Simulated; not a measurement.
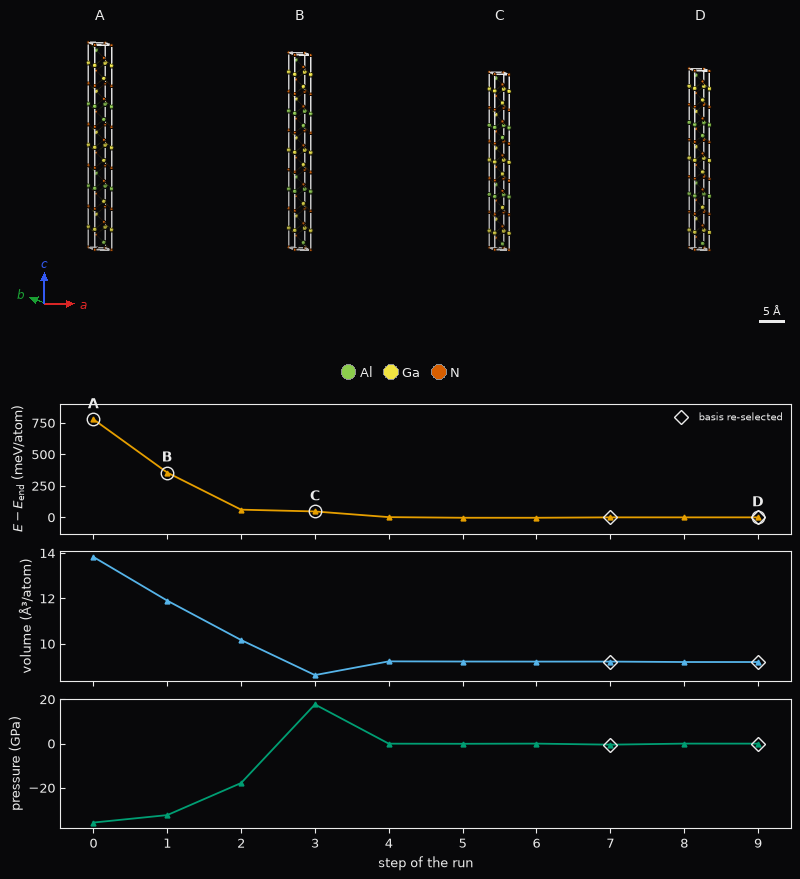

Frames of a relaxation of a crystal of Al2Ga3N5 (a generated structure, set up in R-3m) (coarse preliminary run), marked on the history of the run. The picture is a ball-and-stick view of the conventional cell (3 times the calculation's cell), seen slightly off an axis. Lengths and directions refer to the drawn axes.

Level of theory: DFT PBE, scalar-relativistic, plane waves, PAW.

Input
```yaml
crystal:
  lattice:
    - [1.69734996, 0.97996545, 13.85880436]
    - [-1.69734996, 0.97996545, 13.85880436]
    - [0.0, -1.95993091, 13.85880436]
  atoms:
    - { symbol: Al, position: [0.7, 0.7, 0.7] }
    - { symbol: Al, position: [0.3, 0.3, 0.3] }
    - { symbol: Ga, position: [0.1, 0.1, 0.1] }
    - { symbol: Ga, position: [0.9, 0.9, 0.9] }
    - { symbol: Ga, position: [0.5, 0.5, 0.5] }
    - { symbol: "N", position: [0.4, 0.4, 0.4] }
    - { symbol: "N", position: [0.0, 0.0, 0.0] }
    - { symbol: "N", position: [0.6, 0.6, 0.6] }
    - { symbol: "N", position: [0.2, 0.2, 0.2] }
    - { symbol: "N", position: [0.8, 0.8, 0.8] }
basis:
  ecutwfc: 420
kpoints:
  mp_grid: { grid: [6, 6, 6] }
hamiltonian:
  xc: pbe
scf:
  occupations: { method: gaussian, width: 0.1 }
  lower_state_search: "off"
output:
  forces: true
  stress: true
  eigenvalues: true
relax:
  adjacent_minimum: "off"
  f_tol: 0.04
  max_steps: 70
  cell: { stress_tol: 0.4 }
```

Command:
```bash
dft run input.yaml --threads 4 --pin off --max-ram 8192MiB --backend cpu --events-out ev --progress --plain --runs-dir out
```

What happens along the run?

The largest moves relative to the cell, 0.11 Å, are those of N6 and N8. N8 goes along +c. Largest moves by element: N 0.11 Å, Ga 0.06 Å, Al 0.04 Å. Cell: a = b 3.395 → 2.962 Å (−12.8 %), c 41.576 → 36.328 Å (−12.6 %). Volume −33.5 %. Some distances before and after: Al1–N6 2.400 → 2.059 Å, Al1–N7 2.400 → 2.072 Å, Ga3–N10 2.400 → 2.111 Å, Ga3–N6 2.400 → 2.124 Å. Among the angles between lasting bonds that change: Al1–N6–Ga3 180.0° → 177.5°. The space group stays R-3m (No. 166). After 7 accepted moves (9 points after the start) the energy has fallen by 779 meV per atom. Largest force component: 0.69 eV/Å at the start, 0.0006 eV/Å at the end. Pressure: −35.64 GPa at the start and 0.00 GPa at the end. The SCF was repeated twice at an unchanged geometry on a basis and grid sized afresh for the cell, which shifted the energy by 3.2 meV per atom at most. Energy changes below include the shifts from bases selected anew. From step 0 to 1: N atoms move most (0.03 Å), volume −13.9 %, energy −423 meV per atom. From step 1 to 3: N atoms move most (0.17 Å), volume −27.6 %, energy −309 meV per atom. From step 3 to 9: Ga and N atoms move most (0.09 Å), volume +6.7 %, energy −47.0 meV per atom.

| step | E − E(0), meV/atom | largest force component, eV/Å | pressure, GPa | volume, Å³/atom | note |
| --- | --- | --- | --- | --- | --- |
| 0 | 0.00 | 0.6867 | -35.64 | 13.831 |  |
| 1 | -423.08 | 0.5783 | -32.27 | 11.905 |  |
| 2 | -717.79 | 0.3645 | -17.78 | 10.169 |  |
| 3 | -731.98 | 1.1643 | 17.71 | 8.623 |  |
| 4 | -777.12 | 0.6673 | -0.02 | 9.228 |  |
| 5 | -782.11 | 0.1432 | -0.07 | 9.221 |  |
| 6 | -782.20 | 0.0089 | 0.01 | 9.218 |  |
| 7 | -778.95 | 0.0087 | -0.46 | 9.218 | same geometry, new basis |
| 8 | -779.05 | 0.0006 | 0.01 | 9.199 |  |
| 9 | -778.99 | 0.0006 | 0.00 | 9.199 | same geometry, new basis |

Run time: the PBE cell relaxation behind this (10 atoms in its input) took 61 s (wall time) on 4 threads of AMD EPYC (Zen 3), with a peak memory of 0.62 GiB. The host was shared, and the program was a development build.
